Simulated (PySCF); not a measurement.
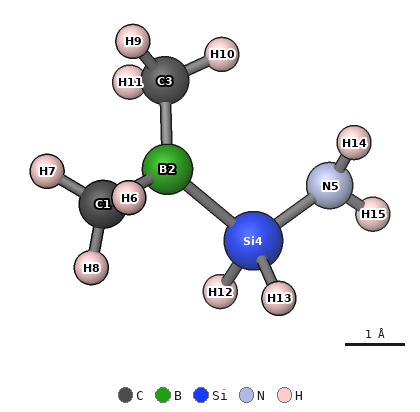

**Figure 1.** The structure (ball-and-stick view, seen at a tilt; atoms are numbered from 1 in the order of the input). Bond lengths as drawn: B–C 1.56 to 1.57 Å, B–Si 2.03 Å, C–H 1.10 to 1.11 Å, H–N 1.01 to 1.02 Å, H–Si 1.50 to 1.51 Å and N–Si 1.75 Å.

**What a change does: NMR shielding calculation on C₂H₁₀BNSi**

System: C₂H₁₀BNSi, SMILES CB(C)[SiH2]N.
Method of the first run: GIAO PBE0/STO-3G NMR shielding, non-relativistic, gas phase (PySCF 2.14.0).

The geometry comes from this level: PBE0-D3(BJ)/def2-SVP. Text and figures count atoms from 1; the logs count them from 0 in places.

**The input, the first run**
```
{"job": {"kind": "nmr", "xc": "PBE0", "basis": "STO-3G", "pop": true}, "charge": 0, "multiplicity": 1}
C     -1.623600     0.397176     1.294307
B     -0.534231    -0.052724     0.262307
C     -0.942811    -0.662990    -1.118989
Si     1.428744     0.115287     0.751282
N      2.438422    -0.076729    -0.660698
H     -1.778085     1.473406     1.070421
H     -2.603778    -0.088918     1.162797
H     -1.323168     0.354584     2.352480
H     -1.947594    -0.380661    -1.472220
H     -0.203265    -0.556035    -1.925931
H     -0.985993    -1.752642    -0.905242
H      1.802549    -0.983271     1.706651
H      1.657307     1.390801     1.530369
H      2.233154     0.510443    -1.462791
H      3.443879    -0.137215    -0.536574
```

The first line tells a small driver script what to run in PySCF; the rest is the geometry in Å.

Command:
```bash
OMP_NUM_THREADS=1 python <driver script> task.json out
```

Hardware: 1 CPU thread, shared host.

**Output (the first run)**
```
coarse grid: 12144 points
cycle   1  E = -445.6411516126  dE = -1.326e-02  |g| = 4.747e-01  |ddm| = 4.380e+00
cycle   2  E = -445.6535893775  dE = -1.244e-02  |g| = 4.395e-01  |ddm| = 1.228e+00
cycle   3  E = -445.7132693827  dE = -5.968e-02  |g| = 2.900e-02  |ddm| = 6.530e-01
cycle   4  E = -445.7135603895  dE = -2.910e-04  |g| = 1.027e-02  |ddm| = 6.085e-02
cycle   5  E = -445.7135957228  dE = -3.533e-05  |g| = 1.270e-03  |ddm| = 1.647e-02
cycle   6  E = -445.7135964289  dE = -7.061e-07  |g| = 2.568e-04  |ddm| = 2.847e-03
final grid: 110264 points
cycle   7  E = -445.6893126481  dE = -7.496e-06  |g| = 4.208e-03  |ddm| = 1.447e-02
cycle   8  E = -445.6893143467  dE = -1.699e-06  |g| = 3.568e-03  |ddm| = 1.068e-02
cycle   9  E = -445.6893183161  dE = -3.969e-06  |g| = 1.429e-04  |ddm| = 4.907e-03
cycle  10  E = -445.6893183236  dE = -7.534e-09  |g| = 2.799e-05  |ddm| = 2.748e-04
cycle  11  E = -445.6893183239  dE = -2.619e-10  |g| = 5.545e-06  |ddm| = 4.546e-05
converged SCF energy = -445.6893183239

GIAO shielding tensors (ppm)
atom      isotropic    diamagn.    paramagn.     s11        s22        s33       span
  0 C      214.870     245.960     -31.090    201.530    217.311    225.770     24.240
  1 B       14.048     197.914    -183.866    -82.758    -25.891    150.793    233.551
  2 C      214.485     246.690     -32.205    200.399    216.805    226.250     25.851
  3 Si     567.576     870.219    -302.642    522.044    542.666    638.019    115.975
  4 N      336.508     312.001      24.507    293.445    307.349    408.729    115.285
  5 H       31.798      30.350       1.447     27.643     29.406     38.344     10.701
  6 H       30.916      30.018       0.897     26.490     29.198     37.059     10.568
  7 H       30.689      30.456       0.233     26.273     29.774     36.021      9.748
  8 H       30.941      30.769       0.171     26.627     29.048     37.147     10.520
  9 H       30.432      31.888      -1.456     25.325     30.405     35.567     10.241
 10 H       31.712      30.565       1.147     27.039     29.683     38.414     11.376
 11 H       30.387      31.764      -1.377     26.401     28.363     36.397      9.996
 12 H       30.405      31.956      -1.551     26.177     28.752     36.286     10.109
 13 H       34.599      32.080       2.519     25.233     31.899     46.664     21.431
 14 H       34.561      30.284       4.277     24.852     30.837     47.993     23.141
```

The input of the second run differs as follows (lines with − go, lines with + come):
```diff
-"basis": "STO-3G"
+"basis": "6-31G*"
```

How does the second run compare with the first run?

The total energy of the second run is 3323.6 kcal/mol lower, which measures the change of settings and not a stability. The HOMO goes from −3.28 to −6.72 eV. The LUMO goes from 2.11 to −0.86 eV. The dipole moment goes from 0.91 to 1.21 D. Of all shieldings, the largest change is that of Si4, by −117.1 ppm. The SCF takes 12 iterations against 11. The basis functions go from 39 to 94.

**Output (the second run)**
```
coarse grid: 12144 points
cycle   1  E = -450.9596084309  dE =  9.726e-02  |g| = 5.570e-01  |ddm| = 3.166e+00
cycle   2  E = -450.9276907074  dE =  3.192e-02  |g| = 6.651e-01  |ddm| = 1.075e+00
cycle   3  E = -451.0353647133  dE = -1.077e-01  |g| = 6.899e-02  |ddm| = 6.397e-01
cycle   4  E = -451.0364329536  dE = -1.068e-03  |g| = 2.232e-02  |ddm| = 8.512e-02
cycle   5  E = -451.0365571065  dE = -1.242e-04  |g| = 3.292e-03  |ddm| = 2.220e-02
cycle   6  E = -451.0365606224  dE = -3.516e-06  |g| = 5.854e-04  |ddm| = 5.428e-03
final grid: 110264 points
cycle   7  E = -450.9858384387  dE = -1.666e-05  |g| = 8.423e-03  |ddm| = 1.791e-02
cycle   8  E = -450.9858301380  dE =  8.301e-06  |g| = 1.045e-02  |ddm| = 1.603e-02
cycle   9  E = -450.9858564100  dE = -2.627e-05  |g| = 8.077e-04  |ddm| = 8.845e-03
cycle  10  E = -450.9858565721  dE = -1.621e-07  |g| = 1.060e-04  |ddm| = 8.329e-04
cycle  11  E = -450.9858565746  dE = -2.497e-09  |g| = 2.250e-05  |ddm| = 1.085e-04
cycle  12  E = -450.9858565748  dE = -1.704e-10  |g| = 2.984e-06  |ddm| = 4.092e-05
converged SCF energy = -450.9858565748

GIAO shielding tensors (ppm)
atom      isotropic    diamagn.    paramagn.     s11        s22        s33       span
  0 C      173.613     251.010     -77.398    149.341    180.716    190.781     41.440
  1 B       13.590     192.187    -178.597    -61.236    -32.437    134.443    195.679
  2 C      172.146     250.834     -78.688    146.608    179.428    190.402     43.794
  3 Si     450.463     883.157    -432.694    384.640    430.432    536.317    151.676
  4 N      267.771     318.232     -50.461    239.084    262.263    301.966     62.881
  5 H       31.391      29.723       1.668     27.656     30.340     36.178      8.522
  6 H       30.428      29.970       0.457     27.075     29.726     34.482      7.407
  7 H       30.079      29.909       0.170     26.522     29.852     33.862      7.340
  8 H       30.451      30.375       0.075     27.186     29.598     34.569      7.383
  9 H       29.731      31.076      -1.345     25.498     30.002     33.692      8.194
 10 H       31.280      29.750       1.530     27.039     30.560     36.242      9.204
 11 H       27.018      29.970      -2.952     23.674     26.314     31.066      7.392
 12 H       26.872      30.070      -3.198     22.523     26.366     31.728      9.205
 13 H       32.822      30.752       2.070     25.694     29.702     43.071     17.378
 14 H       32.545      28.352       4.193     24.492     28.753     44.391     19.898
```

**The two runs side by side**

```tsv
quantity	the first run	the second run
outcome	converged	converged
total energy (hartree)	−445.689318	−450.985857
HOMO (eV)	−3.28	−6.72
LUMO (eV)	2.11	−0.86
dipole moment (D)	0.91	1.21
shielding of C1 (ppm)	214.9	173.6
shielding of C3 (ppm)	214.5	172.1
shielding of Si4 (ppm)	567.6	450.5
shielding of N5 (ppm)	336.5	267.8
shielding of H12 (ppm)	30.4	27.0
shielding of H13 (ppm)	30.4	26.9
shielding of H15 (ppm)	34.6	32.5
SCF iterations	11	12
basis functions	39	94
wall time (shared host)	3.5 s	8.8 s
```

Hardware used for the timed runs behind this: one thread of Arm Neoverse V1. The machines were shared with other jobs.
